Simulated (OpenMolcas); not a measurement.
# [MnHCl5O]4− ([Mn(OH)Cl5]4-): a chain of runs

Aim: a series of 11 runs (ROHF/ANO-RCC-MB, CASSCF(5,5)/ANO-RCC-VDZP, CASPT2(5,5)/ANO-RCC-VDZP, PC-NEVPT2(5,5)/ANO-RCC-VDZP, MC-PDFT[tOreLYP](5,5)/ANO-RCC-VDZP, SC-NEVPT2(5,5)/ANO-RCC-VDZP) of Cl5HMnO. 

The results are computed with OpenMolcas 26.06.

1 further run of the same task is left out (it didn't finish).

**1. The molecule**

The species is [MnHCl5O]4− (8 atoms), meant as a sextet with charge -4. SMILES: `[OH][Mn-4]([Cl])([Cl])([Cl])([Cl])[Cl]`. The shape comes from GFN2-xTB, which is rough for such elements, and wasn't checked as a minimum. This is one conformer, not always the lowest.

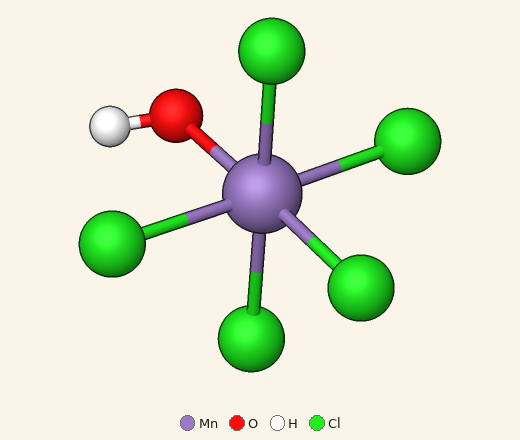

The structure, seen from a chosen angle (manganese light purple, oxygen red, hydrogen white, chlorine green).

**2. The energy at ROHF/ANO-RCC-MB (DKH2) (run 1)**

Input file step1.input:

```
&gateway
xbas
Mn.ANO-RCC-MB
O.ANO-RCC-MB
H.ANO-RCC-MB
Cl.ANO-RCC-MB
End of Basis
zmat
Mn1
O2 1 2.199006
H3 2 0.9667 1 115.98154
Cl4 1 2.608206 3 160.28395 2 -179.59355
Cl5 1 2.539513 2 90.19686 3 170.60121
Cl6 1 2.57542 2 88.29839 3 -9.41876
Cl7 1 2.573526 2 90.22616 3 79.88171
Cl8 1 2.567139 2 90.64385 3 -98.97627
End of ZMAT
&seward
relativistic=R02E00
&scf
uhf
charge=-4
spin=6
prorbitals=1 2
&rasscf
fileorb=$Project.UnaOrb
spin=6
nactel=5 0 0
inactive=59
ras2=5
outorbitals=Canonical
orblisting=Nothing
```

Started as:

```bash
$ export MOLCAS_MEM=1860
$ pymolcas step1.input > step1.log
```

The log of the run:

```text
--- Start Module: gateway ---
[...]
--- Stop Module: gateway /rc=_RC_ALL_IS_WELL_ ---
[...]
      Basis functions           69
[...]
--- Start Module: scf ---
[...]
       Convergence after  15 Iterations
[...]
::    Total SCF energy                              -3536.9840263940
[...]
      Total spin, S                                     2.5004525936
[...]
--- Stop Module: scf /rc=_RC_ALL_IS_WELL_ ---
[...]
--- Start Module: rasscf ---
[...]
      Number of active orbitals                  5
[...]
      Spin quantum number                      2.5
[...]
      Active orbitals                            5
[...]
      Number of CSFs                             1
[...]
      Number of root(s) required                 1
[...]
      Convergence after  5 iterations
[...]
      printout of CI-coefficients larger than  0.05 for root  1
      energy=   -3536.983296
      conf/sym  11111     Coeff  Weight
             1  uuuuu   1.00000 1.00000
      Natural orbitals and occupation numbers for root  1
      sym 1:   1.000000   1.000000   1.000000   1.000000   1.000000
      ************************************************************************************************************************
      *                                                    Final results                                                     *
[...]
::    RASSCF root number  1 Total energy:  -3536.98329568
[...]
      Total electronic charge=  123.000000
      Total            charge=   -4.000000
[...]
      Dipole Moment (debye):
      Origin of the operator (angstrom)=    0.0246    0.0003   -0.2122
                   X=  3.9032E-01               Y= -3.7022E-03               Z= -1.3705E+00           Total=  1.4250E+00
      Center of Charge (angstrom)
[...]
--- Stop Module: rasscf /rc=_RC_ALL_IS_WELL_ ---
[...]
```

Run time: 17 s. Hardware: 1 thread of AMD EPYC 7B13 (Zen 3), shared host; peak memory 0.46 GiB.

**3. The energy at CASSCF(5,5)/ANO-RCC-VDZP (DKH2, RICD fitting) (run 2)**

Input file step2.inp:

```
&GATEWAY
XBAS
Mn.ANO-RCC-MB
O.ANO-RCC-MB
H.ANO-RCC-MB
Cl.ANO-RCC-MB
End of Basis
ZMAT
Mn1
O2 1 2.199006
H3 2 0.9667 1 115.98154
Cl4 1 2.608206 3 160.28395 2 -179.59355
Cl5 1 2.539513 2 90.19686 3 170.60121
Cl6 1 2.57542 2 88.29839 3 -9.41876
Cl7 1 2.573526 2 90.22616 3 79.88171
Cl8 1 2.567139 2 90.64385 3 -98.97627
End of ZMAT
&SEWARD
Relativistic = R02E00
&RASSCF
FileOrb = $CurrDir/step1.RasOrb
Spin = 6
Nactel = 5 0 0
Inactive = 59
Ras2 = 5
OrbListing = Nothing
>>> COPY $Project.RunFile RUNFIL1
>>> COPY $Project.RasOrb INPORB
&GATEWAY
XBAS
Mn.ANO-RCC-VDZP
O.ANO-RCC-VDZP
H.ANO-RCC-VDZP
Cl.ANO-RCC-VDZP
End of Basis
ZMAT
Mn1
O2 1 2.199006
H3 2 0.9667 1 115.98154
Cl4 1 2.608206 3 160.28395 2 -179.59355
Cl5 1 2.539513 2 90.19686 3 170.60121
Cl6 1 2.57542 2 88.29839 3 -9.41876
Cl7 1 2.573526 2 90.22616 3 79.88171
Cl8 1 2.567139 2 90.64385 3 -98.97627
End of ZMAT
RICD
&SEWARD
Relativistic = R02E00
>>> COPY $Project.RunFile RUNFIL2
&EXPBAS
&RASSCF
FileOrb = $Project.ExpOrb
Spin = 6
Nactel = 5 0 0
Inactive = 59
Ras2 = 5
OrbListing = Nothing
```

Started as:

```bash
$ export MOLCAS_MEM=1860
$ pymolcas step2.inp > step2.log
```

The log of the run:

```text
--- Start Module: gateway ---
[...]
--- Stop Module: gateway /rc=_RC_ALL_IS_WELL_ ---
[...]
      Basis functions           69
[...]
      Number of active orbitals                  5
[...]
      Spin quantum number                      2.5
[...]
      Active orbitals                            5
[...]
      Number of CSFs                             1
[...]
      Number of root(s) required                 1
[...]
      Convergence after  4 iterations
[...]
      printout of CI-coefficients larger than  0.05 for root  1
      energy=   -3536.983296
      conf/sym  11111     Coeff  Weight
             1  uuuuu   1.00000 1.00000
      Natural orbitals and occupation numbers for root  1
      sym 1:   1.000000   1.000000   1.000000   1.000000   1.000000
      ************************************************************************************************************************
      *                                                    Final results                                                     *
[...]
::    RASSCF root number  1 Total energy:  -3536.98329568
[...]
      Basis functions          143
[...]
--- Start Module: expbas ---
[...]
--- Stop Module: expbas /rc=_RC_ALL_IS_WELL_ ---
--- Start Module: rasscf ---
[...]
      Convergence after 14 iterations
[...]
      Natural orbitals and occupation numbers for root  1
      sym 1:   1.000000   1.000000   1.000000   1.000000   1.000000
      ************************************************************************************************************************
      *                                                    Final results                                                     *
[...]
::    RASSCF root number  1 Total energy:  -3537.28766834
[...]
      Total electronic charge=  123.000000
      Total            charge=   -4.000000
[...]
      Dipole Moment (debye):
      Origin of the operator (angstrom)=    0.0246    0.0003   -0.2122
                   X=  8.3316E-01               Y=  2.3279E-03               Z= -1.1578E+00           Total=  1.4264E+00
      Center of Charge (angstrom)
[...]
--- Stop Module: rasscf /rc=_RC_ALL_IS_WELL_ ---
[...]
```

Run time: 47 s. Hardware: 1 thread of AMD EPYC 7B13 (Zen 3), shared host; peak memory 0.46 GiB.

Runs 3 to 10 aren't shown in full; the table further down has their settings and results.

**4. A single-point energy at CASPT2(5,5)/ANO-RCC-VDZP (DKH2, RICD fitting, ipea shift 0.25 Eh, pt2 variant SS) (run 11)**

Input file step11.inp:

```
>>> EXPORT MOLCAS_PRINT=2

&GATEWAY
  XBAS
  Mn.ANO-RCC-VDZP
  O.ANO-RCC-VDZP
  H.ANO-RCC-VDZP
  Cl.ANO-RCC-VDZP
  End of Basis
  ZMAT
  Mn1
  O2 1 2.199006
  H3 2 0.9667 1 115.98154
  Cl4 1 2.608206 3 160.28395 2 -179.59355
  Cl5 1 2.539513 2 90.19686 3 170.60121
  Cl6 1 2.57542 2 88.29839 3 -9.41876
  Cl7 1 2.573526 2 90.22616 3 79.88171
  Cl8 1 2.567139 2 90.64385 3 -98.97627
  End of ZMAT
  RICD

&SEWARD
  Relativistic=R02E00

&RASSCF
  FileOrb=$CurrDir/step2.RasOrb
  Spin=6
  Nactel=5 0 0
  Inactive=59
  Ras2=5
  OrbListing=Nothing
  PRWF=0.1

&CASPT2
  IPEA=0.25
```

Started as:

```bash
$ export MOLCAS_MEM=1860
$ pymolcas step11.inp > step11.log
```

The log of the run:

```text
--- Start Module: gateway ---
[...]
--- Stop Module: gateway /rc=_RC_ALL_IS_WELL_ ---
[...]
      Basis functions          143
[...]
--- Start Module: rasscf ---
[...]
      Number of active orbitals                  5
[...]
      Spin quantum number                      2.5
[...]
      Active orbitals                            5
[...]
      Number of CSFs                             1
[...]
      Number of root(s) required                 1
[...]
      Convergence after  4 iterations
[...]
      printout of CI-coefficients larger than  0.10 for root  1
      energy=   -3537.287668
      conf/sym  11111     Coeff  Weight
             1  uuuuu   1.00000 1.00000
      Natural orbitals and occupation numbers for root  1
      sym 1:   1.000000   1.000000   1.000000   1.000000   1.000000
      ************************************************************************************************************************
      *                                                    Final results                                                     *
[...]
::    RASSCF root number  1 Total energy:  -3537.28766834
[...]
      Total electronic charge=  123.000000
      Total            charge=   -4.000000
[...]
      Dipole Moment (debye):
      Origin of the operator (angstrom)=    0.0246    0.0003   -0.2122
                   X=  8.3316E-01               Y=  2.3283E-03               Z= -1.1578E+00           Total=  1.4264E+00
      Center of Charge (angstrom)
[...]
--- Stop Module: rasscf /rc=_RC_ALL_IS_WELL_ ---
[...]
--- Start Module: caspt2 ---
[...]
      E2 (Variational):          -1.3243759534
      Total energy:           -3538.6120442976
[...]
      Reference weight:           0.67905
[...]
::    CASPT2 Root  1     Total energy:  -3538.61204430
[...]
--- Stop Module: caspt2 /rc=_RC_ALL_IS_WELL_ ---
[...]
```

Wall time 33 s (1 thread of AMD EPYC 7B13 (Zen 3), shared host); peak memory 0.23 GiB.

**5. Overview of the runs**

```csv
run,level,imaginary shift,integral approximation,partner,energy (Eh),wall time
1,ROHF/ANO-RCC-MB (DKH2),–,none,base,-3536.983296,17 s
2,"CASSCF(5,5)/ANO-RCC-VDZP (DKH2, RICD fitting)",–,RICD,base,-3537.287668,47 s
3,"CASSCF(5,5)/ANO-RCC-VDZP (DKH2, RICD fitting, multiplet size 6)",–,RICD,base,-3537.287668,24 s
4,"CASPT2(5,5)/ANO-RCC-VDZP (DKH2, RICD fitting, ipea shift 0.25 Eh, multiplet size 6, pt2 variant SS)",0.2,RICD,base,-3538.611958,32 s
5,"PC-NEVPT2(5,5)/ANO-RCC-VDZP (DKH2, RICD fitting, pt2 variant PC-NEVPT2)",–,RICD,base,crashed,27 s
6,"MC-PDFT[tOreLYP](5,5)/ANO-RCC-VDZP (DKH2, RICD fitting)",–,RICD,base,-3542.486350,26 s
7,"CASPT2(5,5)/ANO-RCC-VDZP (DKH2, RICD fitting, ipea shift 0.25 Eh, pt2 variant SS)",0.2,RICD,other spin,-3538.495525,44 s
8,"SC-NEVPT2(5,5)/ANO-RCC-VDZP (DKH2, RICD fitting, pt2 variant SC-NEVPT2)",–,RICD,other spin,-3538.474932,40 s
9,"CASPT2(5,5)/ANO-RCC-VDZP (DKH2, RICD fitting, ipea shift 0.25 Eh, pt2 variant SS)",0.2,RICD,base,-3538.611958,32 s
10,"SC-NEVPT2(5,5)/ANO-RCC-VDZP (DKH2, RICD fitting, pt2 variant SC-NEVPT2)",–,RICD,base,crashed,27 s
11,"CASPT2(5,5)/ANO-RCC-VDZP (DKH2, RICD fitting, ipea shift 0.25 Eh, pt2 variant SS)",–,RICD,base,-3538.612044,33 s
```

**6. What came out**

| quantity | value |
| --- | --- |
| run 11, CASPT2(5,5)/ANO-RCC-VDZP: total energy | -3538.61204 Eh |
| vertical energy of the quartet above the sextet | 3.168 eV |

In words: At this shape the quartet lies 3.17 eV (306 kJ/mol) above the sextet. In run 1 the basis is minimal, so the values are rough. All runs together took 5.8 min, the longest 47 s. 2 of the 11 runs did not end normally.
